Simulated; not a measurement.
## Geometry relaxation, with input and output: C2H6SSi (part 1 of 2)

System: C2H6SSi.
Method: RKS PBE-D4/6-31G.

It belongs to a series of runs on one base structure; here: end point B relaxed. Figures and captions count atoms from 1; the log counts them from 0 in places.

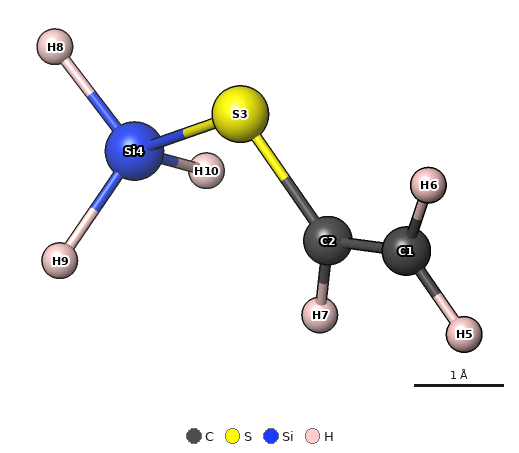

*The starting structure (ball-and-stick view, seen at a tilt; atoms are numbered from 1 in the order of the input).*

Bond lengths as drawn: C–C 1.28 Å, C–H 1.09 to 1.15 Å, C–S 1.75 Å, H–Si 1.41 to 1.54 Å and S–Si 2.19 Å.

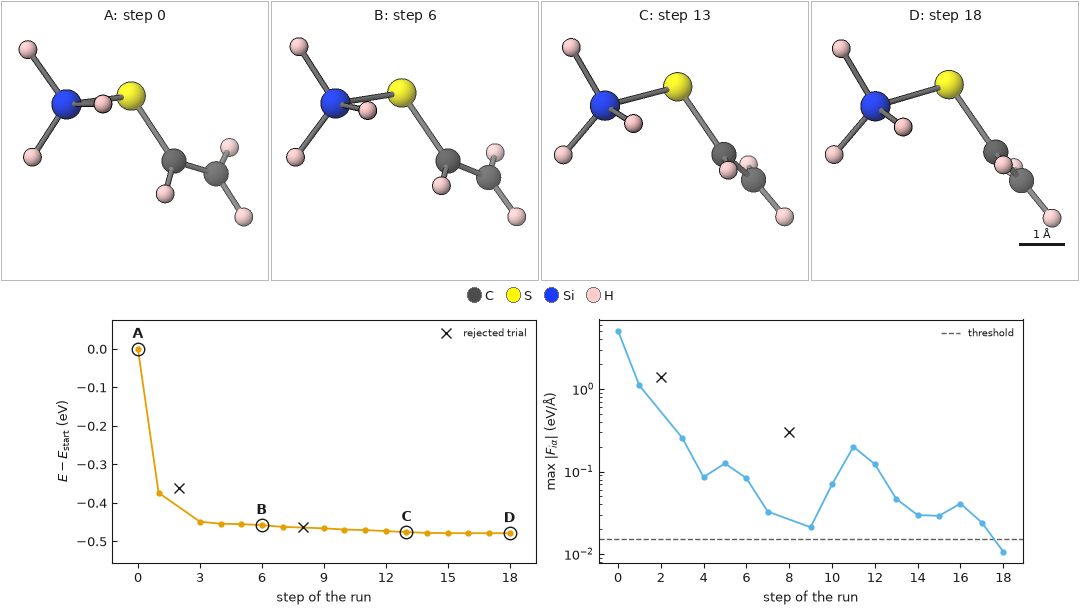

*Frames of the relaxation (ball-and-stick view, seen at a tilt) above the curves, on which the letters mark them (the first geometry is step 0 here and step 1 in the log).*

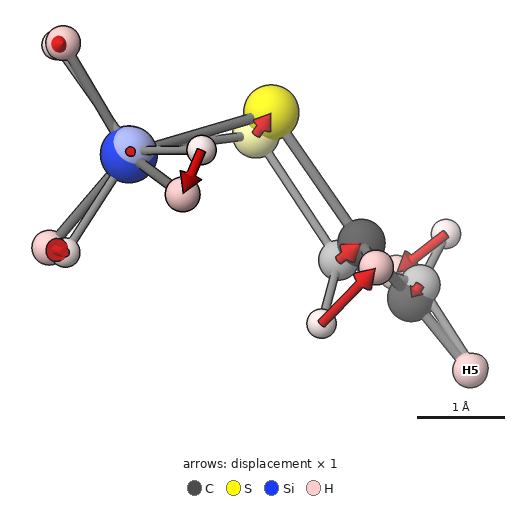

*Start (faint) and end (solid) with the displacements as red arrows, at true length (ball-and-stick view, seen at a tilt). The two geometries are laid on each other by the best rigid fit.*

The energy falls by 0.479 eV in 18 geometry steps. The largest force component goes from 5.1 to 0.011 eV/Å. The line search rejected the trial steps at points 2, 8 (counted from 0) and went back. H7 moves most after the best rigid fit: 0.99 Å. By element the largest moves are H 0.99 Å, C 0.37 Å, S 0.33 Å, Si 0.09 Å. Among the contacts that change: Si4–H10 1.408 → 1.513 Å, C2–S3 1.747 → 1.848 Å, S3–Si4 2.192 → 2.255 Å, C1–C2 1.284 → 1.342 Å. Among the angles that change: S3–C2–H7 121.4° → 114.6°, C1–C2–H7 116.9° → 122.8°, H5–C1–H6 112.5° → 117.4°. (Atoms are counted from 1 in the order of the input.)

These pictures come from the run below.

### Input file
```yaml
crystal:
  periodic: [false, false, false]
  atoms:
    - { symbol: C, position_ang: [-0.2843, 2.2158, 0.3685] }
    - { symbol: C, position_ang: [0.0113, 0.9682, 0.2967] }
    - { symbol: S, position_ang: [1.29038, 0.27075, 1.26113] }
    - { symbol: Si, position_ang: [1.19548, -1.85288, 0.72501] }
    - { symbol: H, position_ang: [-1.136, 2.6616, -0.2647] }
    - { symbol: H, position_ang: [0.1878, 2.9598, 1.0179] }
    - { symbol: H, position_ang: [-0.60123, 0.34461, -0.38967] }
    - { symbol: H, position_ang: [2.27887, -2.53537, 1.50163] }
    - { symbol: H, position_ang: [1.51156, -1.93756, -0.77481] }
    - { symbol: H, position_ang: [-0.0708, -2.40038, 1.00739] }
basis:
  gaussian: { orbitals: "6-31G" }
hamiltonian:
  xc: pbe
  dispersion: d4
relax:
  f_tol: 0.015
  max_steps: 40
```

Launched with:
```bash
dft run input.yaml --threads 1 --pin off --max-ram 2048MiB --backend cpu --events-out ev --progress --plain --runs-dir out
```

### What the program printed
```
The last accepted step is kept in [file] (removed where the run ends without a failure and the disk answers)
Engine: dft, x86_64-unknown-linux-gnu
Functional definition: PBE
  parameter kappa = 0.804
  parameter beta = 0.06672455060314922
  exchange = pbe_x(kappa = kappa, mu = beta*pi^2/3)
  correlation = pbe_c(beta = beta)
777 factors; integrals over basis functions are off by at most 2.1e-4 eV
mean field evaluation 1: about -20863.3966 eV, gradient 4.6e1 eV
mean field evaluation 2: about -20855.3518 eV, gradient 6.7e1 eV
mean field evaluation 4: about -20868.9291 eV, gradient 7.9e0 eV
mean field evaluation 8: about -20869.0878 eV, gradient 2.4e-1 eV
mean field evaluation 16: about -20869.0881 eV, gradient 1.4e-5 eV
mean field -20869.08807649 eV, -766.9248412349 hartree, gradient 1.4e-5 eV, S^2 0.000000; 0 other end points of the search recorded, 0 dependent functions left out
the calculation of the forces begins
reference -20869.08810990 eV, -766.9248424629 hartree; 24, 24 occupied and 32, 32 virtual orbitals, 777 factors
relax step   1: F+E_penalty+E_count = -20869.30895744 eV  Δ(F+E_penalty+E_count) = +0.000e0 eV  max|allowed force component| = 5.114e0 eV/Å  Δτ_max = 0.0000 Å  (25 SCF iters, accepted)
these checks for a lower state are left out or cut short: starts, cluster_reference, orbital_swaps, neighbouring_geometries, increment
777 factors; integrals over basis functions are off by at most 2.0e-4 eV
mean field -20869.46502881 eV, -766.9386939773 hartree, gradient 8.7e-6 eV, S^2 0.000000; 0 other end points of the search recorded, 0 dependent functions left out
[... from here on the field's lines of each further geometry are left out, up to the last ...]
relax step   2: F+E_penalty+E_count = -20869.68250216 eV  Δ(F+E_penalty+E_count) = -3.735e-1 eV  max|allowed force component| = 1.104e0 eV/Å  Δτ_max = 0.1272 Å  (27 SCF iters, accepted)
relax step   3: F+E_penalty+E_count = -20869.66932388 eV  Δ(F+E_penalty+E_count) = +1.318e-2 eV  max|allowed force component| = 1.381e0 eV/Å  Δτ_max = 0.1626 Å  (28 SCF iters, rejected (line search))
relax step   4: F+E_penalty+E_count = -20869.75753497 eV  Δ(F+E_penalty+E_count) = -7.503e-2 eV  max|allowed force component| = 2.566e-1 eV/Å  Δτ_max = 0.0812 Å  (27 SCF iters, accepted)
relax step   5: F+E_penalty+E_count = -20869.76280746 eV  Δ(F+E_penalty+E_count) = -5.272e-3 eV  max|allowed force component| = 8.563e-2 eV/Å  Δτ_max = 0.1000 Å  (26 SCF iters, accepted)
relax step   6: F+E_penalty+E_count = -20869.76391195 eV  Δ(F+E_penalty+E_count) = -1.104e-3 eV  max|allowed force component| = 1.253e-1 eV/Å  Δτ_max = 0.1175 Å  (27 SCF iters, accepted)
relax step   7: F+E_penalty+E_count = -20869.76647764 eV  Δ(F+E_penalty+E_count) = -2.566e-3 eV  max|allowed force component| = 8.300e-2 eV/Å  Δτ_max = 0.0527 Å  (27 SCF iters, accepted)
relax step   8: F+E_penalty+E_count = -20869.77105715 eV  Δ(F+E_penalty+E_count) = -4.580e-3 eV  max|allowed force component| = 3.266e-2 eV/Å  Δτ_max = 0.1004 Å  (26 SCF iters, accepted)
relax step   9: F+E_penalty+E_count = -20869.77104716 eV  Δ(F+E_penalty+E_count) = +9.990e-6 eV  max|allowed force component| = 2.981e-1 eV/Å  Δτ_max = 0.1955 Å  (26 SCF iters, rejected (line search))
relax step  10: F+E_penalty+E_count = -20869.77478552 eV  Δ(F+E_penalty+E_count) = -3.728e-3 eV  max|allowed force component| = 2.111e-2 eV/Å  Δτ_max = 0.0977 Å  (25 SCF iters, accepted)
relax step  11: F+E_penalty+E_count = -20869.77798469 eV  Δ(F+E_penalty+E_count) = -3.199e-3 eV  max|allowed force component| = 6.965e-2 eV/Å  Δτ_max = 0.0975 Å  (25 SCF iters, accepted)
relax step  12: F+E_penalty+E_count = -20869.77938594 eV  Δ(F+E_penalty+E_count) = -1.401e-3 eV  max|allowed force component| = 1.996e-1 eV/Å  Δτ_max = 0.1456 Å  (26 SCF iters, accepted)
relax step  13: F+E_penalty+E_count = -20869.78194679 eV  Δ(F+E_penalty+E_count) = -2.561e-3 eV  max|allowed force component| = 1.229e-1 eV/Å  Δτ_max = 0.0565 Å  (24 SCF iters, accepted)
relax step  14: F+E_penalty+E_count = -20869.78457457 eV  Δ(F+E_penalty+E_count) = -2.628e-3 eV  max|allowed force component| = 4.663e-2 eV/Å  Δτ_max = 0.0870 Å  (24 SCF iters, accepted)
relax step  15: F+E_penalty+E_count = -20869.78673082 eV  Δ(F+E_penalty+E_count) = -2.156e-3 eV  max|allowed force component| = 2.962e-2 eV/Å  Δτ_max = 0.0522 Å  (24 SCF iters, accepted)
relax step  16: F+E_penalty+E_count = -20869.78727634 eV  Δ(F+E_penalty+E_count) = -5.455e-4 eV  max|allowed force component| = 2.906e-2 eV/Å  Δτ_max = 0.0615 Å  (24 SCF iters, accepted)
relax step  17: F+E_penalty+E_count = -20869.78743517 eV  Δ(F+E_penalty+E_count) = -1.588e-4 eV  max|allowed force component| = 4.082e-2 eV/Å  Δτ_max = 0.0388 Å  (23 SCF iters, accepted)
relax step  18: F+E_penalty+E_count = -20869.78750593 eV  Δ(F+E_penalty+E_count) = -7.076e-5 eV  max|allowed force component| = 2.407e-2 eV/Å  Δτ_max = 0.0070 Å  (21 SCF iters, accepted)
the calculation of the forces begins
reference -20869.56967289 eV, -766.9425395762 hartree; 24, 24 occupied and 32, 32 virtual orbitals, 777 factors
relax step  19: F+E_penalty+E_count = -20869.78755323 eV  Δ(F+E_penalty+E_count) = -4.730e-5 eV  max|allowed force component| = 1.067e-2 eV/Å  Δτ_max = 0.0081 Å  (21 SCF iters, accepted)
777 factors; integrals over basis functions are off by at most 2.0e-4 eV
mean field -20869.56963860 eV, -766.9425383162 hartree, gradient 1.8e-5 eV, S^2 0.000000; 1 other end points of the search recorded, 0 dependent functions left out
the calculation of the forces begins
reference -20869.56967289 eV, -766.9425395762 hartree; 24, 24 occupied and 32, 32 virtual orbitals, 777 factors
Total energy: -20869.78758752 eV, -766.9505477913 hartree
Atom 0 at    -0.448658     2.158708     0.425334 Å, force    -0.005124     0.007058     0.004141 eV/Å
Atom 1 at     0.270742     1.087331     0.055805 Å, force     0.003908    -0.001950     0.010450 eV/Å
Atom 2 at     1.576475     0.350700     1.135943 Å, force    -0.000796    -0.000741    -0.000317 eV/Å
Atom 3 at     1.133221    -1.833499     0.790787 Å, force     0.003109    -0.001904    -0.002573 eV/Å
Atom 4 at    -1.152787     2.620716    -0.273694 Å, force     0.000793    -0.001560    -0.001287 eV/Å
Atom 5 at    -0.354782     2.610884     1.416230 Å, force    -0.000969     0.002288    -0.000650 eV/Å
Atom 6 at     0.184287     0.627898    -0.933975 Å, force    -0.000150    -0.003385    -0.010675 eV/Å
Atom 7 at     2.328218    -2.584297     1.324417 Å, force    -0.000484    -0.001346     0.000294 eV/Å
Atom 8 at     0.972072    -2.070287    -0.696266 Å, force    -0.000470    -0.001407     0.000179 eV/Å
Atom 9 at    -0.125726    -2.273584     1.504497 Å, force     0.000183     0.002949     0.000438 eV/Å
Dipole moment:    -0.252850    -0.178035    -0.187658 e Å
```

### Trajectory as extended XYZ (Å, eV, eV/Å), 19 frames, from step=1 to step=19
```
10
Properties=species:S:1:pos:R:3:forces:R:3 step=1 energy=-20869.30896
C    -0.2843    2.2158    0.3685   -2.4325   5.1145  -0.7063
C     0.0113    0.9682    0.2967   -1.0142  -3.0139  -1.5717
S     1.2904    0.2707    1.2611    1.5760  -0.3230   1.4059
Si    1.1955   -1.8529    0.7250    1.9046   0.2869  -1.1806
H    -1.1360    2.6616   -0.2647    1.1620  -0.7119   0.8076
H     0.1878    2.9598    1.0179    0.1883  -0.1592   0.0489
H    -0.6012    0.3446   -0.3897    0.5759  -0.1122   0.3710
H     2.2789   -2.5354    1.5016    0.0996  -0.0427   0.1236
H     1.5116   -1.9376   -0.7748   -0.1420  -0.1646   0.2983
H    -0.0708   -2.4004    1.0074   -1.9177  -0.8739   0.4032
10
Properties=species:S:1:pos:R:3:forces:R:3 step=2 energy=-20869.68250
C    -0.3344    2.2792    0.3809   -0.6395   1.1042  -0.3535
C    -0.0155    0.9835    0.3439   -0.6800  -0.0030  -1.0947
S     1.3146    0.2852    1.3109    0.7235  -0.4330   0.5620
Si    1.2162   -1.8645    0.6875    0.6865   0.0326  -0.3096
H    -1.1376    2.6857   -0.2705    0.3466  -0.3288   0.2722
H     0.1637    3.0358    0.9966    0.0614  -0.2124   0.1476
H    -0.5243    0.3327   -0.3917    0.1510   0.0109   0.4235
H     2.2991   -2.5254    1.4969    0.0278  -0.0329   0.0365
H     1.4991   -2.0622   -0.7966   -0.0204   0.1125   0.1347
H    -0.0978   -2.4554    0.9912   -0.6568  -0.2501   0.1812
10
Properties=species:S:1:pos:R:3:forces:R:3 step=3 energy=-20869.66932 accepted=F
C    -0.3250    2.3429    0.3331    0.3768  -0.5167   0.3089
C     0.0671    1.0452    0.2183   -1.3809   0.2148   0.1849
S     1.3236    0.2647    1.3092    0.2424   0.0492  -0.0640
Si    1.2411   -1.9087    0.6919   -0.1258   0.0376  -0.0084
H    -1.1804    2.7165   -0.2328   -0.0017  -0.0614  -0.2020
H     0.1080    3.0582    1.0514    0.1437  -0.2526  -0.2663
H    -0.5657    0.3343   -0.3664    0.6665   0.4318   0.0566
H     2.3203   -2.5694    1.5152   -0.0330   0.0278  -0.0061
H     1.5151   -2.0867   -0.7866    0.0092   0.0358   0.0172
H    -0.1210   -2.5024    1.0156    0.1028   0.0338  -0.0208
10
Properties=species:S:1:pos:R:3:forces:R:3 step=4 energy=-20869.75754
C    -0.3458    2.2894    0.3629   -0.0745   0.2469  -0.0796
C     0.0045    0.9945    0.3085   -0.2124   0.0736  -0.2566
S     1.3463    0.2864    1.3356    0.0956  -0.1066   0.1045
Si    1.2240   -1.8681    0.6974    0.1331   0.0244  -0.0440
H    -1.1223    2.6781   -0.3074    0.0160  -0.0836   0.0876
H     0.1217    3.0195    1.0323    0.0326  -0.1171   0.0021
H    -0.4958    0.3082   -0.3893    0.1319   0.0221   0.1273
H     2.3130   -2.5693    1.4661    0.0226  -0.0022   0.0101
H     1.4569   -1.9929   -0.7935    0.0016   0.0033   0.0100
H    -0.1195   -2.4514    1.0364   -0.1466  -0.0608   0.0385
```

Cost: the PBE-D4/6-31G relaxation behind this (10 atoms in its input) needed 2.1 min on one thread of Intel Xeon at 2.5 GHz (Skylake/Cascade Lake), with a peak memory of 0.14 GiB. The host was shared, and the program was a development build.
